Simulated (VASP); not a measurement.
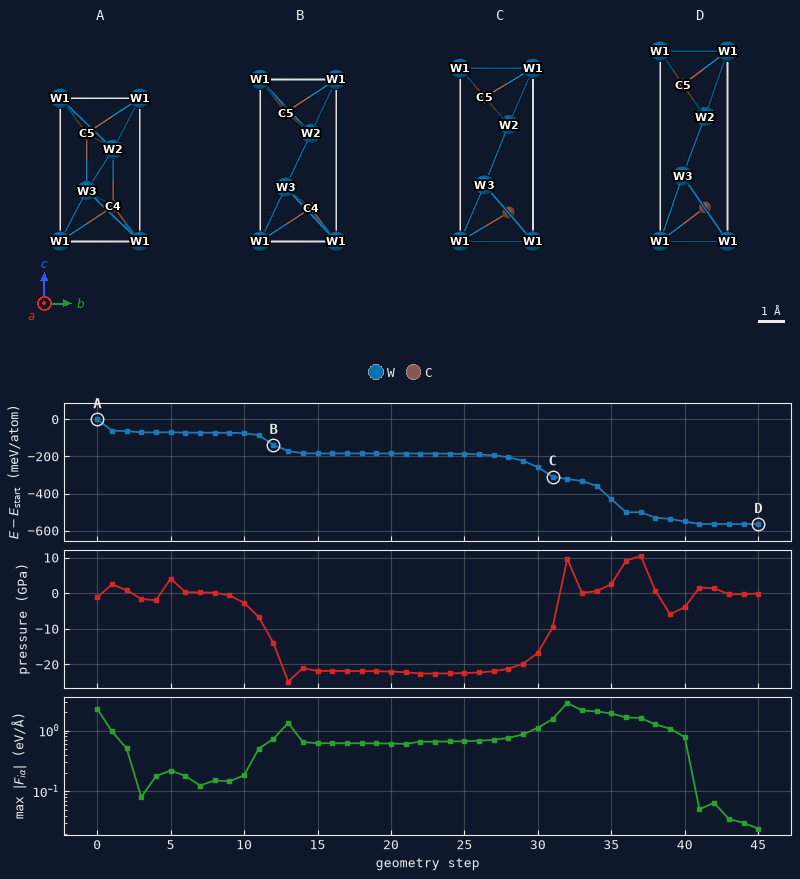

Frames of a relaxation of solid W$_{3}$C$_{2}$ (a generated structure, set up in P-3m1), marked on the history of the run. Style: ball-and-stick. Shown: the cell of the calculation, along the a axis.

The run lets cell and atoms move.

All numbers below come from Kohn-Sham DFT of a periodic cell, PBE, VASP PAW PBE potentials, recommended (VASP 6.6.1).

The input:
```
ALGO = Normal
EDIFF = 1E-6
EDIFFG = -0.04
ENCUT = 600
GGA = PE
IBRION = 2
ISIF = 3
ISMEAR = 0
LASPH = T
LCHARG = F
LREAL = F
LWAVE = F
NELM = 100
NSW = 90
PREC = Accurate
SIGMA = 0.1
```

Launched with:
```bash
cat potpaw_PBE.64/W_sv/POTCAR potpaw_PBE.64/C/POTCAR > POTCAR
mpirun -np 1 vasp_std > vasp.out
```

Question: What happens along the run?

Answer: The largest moves relative to the cell, 0.50 Å, are those of C4 and C5. C4 goes along −c. By element the largest moves are C 0.50 Å, W 0.08 Å. Cell: a = b 3.579 → 3.027 Å (−15.4 %), c 5.569 → 7.404 Å (+33.0 %). Volume −4.9 %. Near-neighbour distances that change, for instance: W2–C4 2.227 → 3.544 Å, W1–W1 3.579 → 3.027 Å, W1–C4 2.476 → 2.187 Å, W2–W3 2.623 → 2.900 Å. Near contacts open: W2–C4 (2.23 → 3.54 Å), W3–C5 (2.23 → 3.54 Å). Among the angles between lasting bonds that change: W3–C4–W3 112.3° → 90.2°, W1–C4–W3 75.9° → 91.1°, W1–C4–W3 163.1° → 178.2°. The space group stays P-3m1 (No. 164). After 45 geometry steps the energy has fallen by 564 meV per atom. Largest force component: 2.3 eV/Å at the start, 0.025 eV/Å at the end. The pressure goes from −1.17 to −0.08 GPa. From step 0 to 12: C atoms move most (0.25 Å), volume +3.2 %, energy −138 meV per atom. From step 12 to 31: C atoms move most (0.26 Å), volume −2.2 %, energy −170 meV per atom. From step 31 to 45: W atoms move most (0.13 Å), volume −5.8 %, energy −256 meV per atom.

Time and hardware: the PBE cell relaxation behind this (5 atoms in its input) took 22 min on one MPI rank of Intel Xeon Platinum 8488C (Sapphire Rapids). The host was shared with other jobs.
